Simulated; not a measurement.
# Mg₃ZnO₄: crystal structure

Mg₃ZnO₄, cubic, space group Pm3̄m (No. 221); a = 4.225 Å. The picture shows the structure after relaxing cell and atoms with r²SCAN.

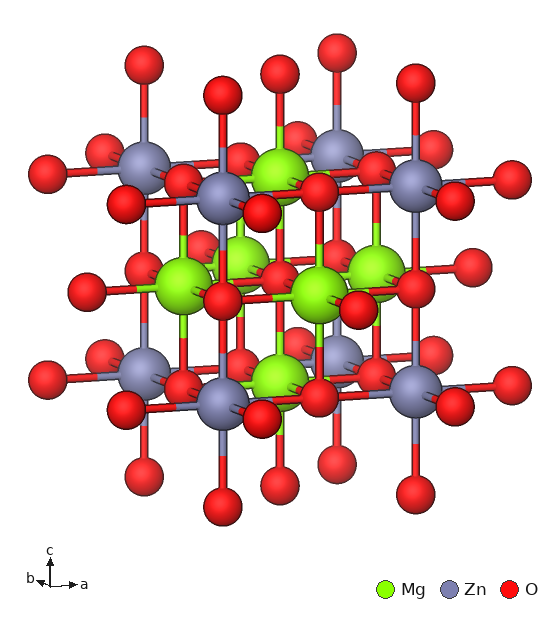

Atoms beyond the cell are drawn where they complete the neighbours of those inside.

## Read from the plot

1. How many O atoms surround each Mg, and how are they arranged?
2. By how many O atoms is Zn surrounded, and in which shape?

## Answers

1. Six O, at the corners of a regular octahedron, 2.11 Å away.
2. Six O, at the corners of a regular octahedron, 2.11 Å away.

This arrangement was built for the calculation; it isn't taken from a measured crystal.

Cost of the run (cell relaxation, r2SCAN, Mg3ZnO4, 8 atoms, k-mesh 6×6×6, cutoff 600 eV): 22 s of wall time on 4 threads of AMD EPYC (Zen 3), shared host.
